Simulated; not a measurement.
AlH2Br (SMILES [H][Al]([H])[Br]): the energy, rung by rung

AlH2Br: 4 atoms, total charge 0, spin state singlet. As SMILES, `[H][Al]([H])[Br]`. The shape comes from GFN2-xTB, which is rough for such elements, and wasn't checked as a minimum.

```xyz
4

Al    0.0860    0.1433    0.0012
H     1.6199    0.1412    0.0119
H    -0.6406    1.4941   -0.0212
Br   -1.0652   -1.7787    0.0081
```

Quantity: the energy change with the Al1–H3 bond stretched from 1.534 to 2.301 Å, in eV. The values are calculated.

| level | kind | program | value (eV) | less FCI/STO-3G | CPU time (all runs) |
| --- | --- | --- | --- | --- | --- |
| HF/STO-3G (restricted) | Hartree–Fock | unnamed code | 4.02 | +1.07 | 0.38 s |
| SVWN5/STO-3G (restricted) | LDA | unnamed code | 2.93 | -0.02 | 1.7 s |
| PBE0/STO-3G (restricted) | global hybrid | unnamed code | 3.19 | +0.24 | 2.6 s |
| B2PLYP/STO-3G (restricted) | double hybrid | unnamed code | 3.25 | +0.30 | 3.6 s |
| RPA@PBE/STO-3G (restricted) | RPA | unnamed code | 2.96 | +0.01 | 3.8 s |
| CCSD(T)/STO-3G (restricted) | coupled cluster or CI | unnamed code | 2.96 | +0.01 | 0.55 s |
| CCSD/STO-3G (restricted) | coupled cluster or CI | unnamed code | 2.99 | +0.04 | 0.55 s |
| FCI/STO-3G | exact in the basis | unnamed code | 2.95 | 0.00 | 11 s |

FCI/STO-3G is exact within its basis and frozen core, so for wave-function methods in that basis the difference is their error; functionals converge differently with the basis, so for them it is only a difference. Spin-restricted single references rise too steeply as a bond breaks, Hartree–Fock most of all. All-electron rows without a relativistic Hamiltonian named are non-relativistic. The first shape isn't each level's own minimum. The values span 2.93 to 4.02 eV. All rows use very small basis sets, so even the best lies far from the true value. In the correlated wave-function rows the outer d shell of Br is correlated, in sets not made for it. CPU times are rough (shared hosts): they show what a rung costs within a factor of a few.

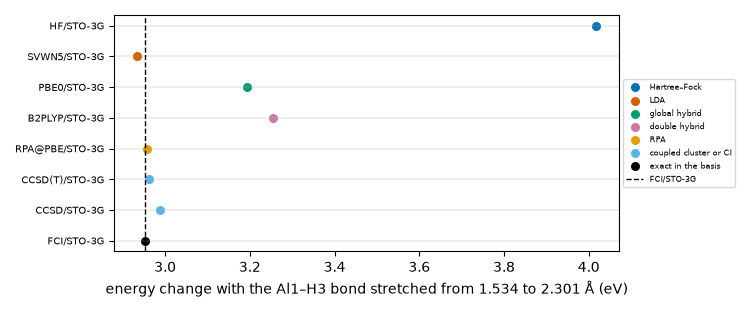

The values of the table, level by level.
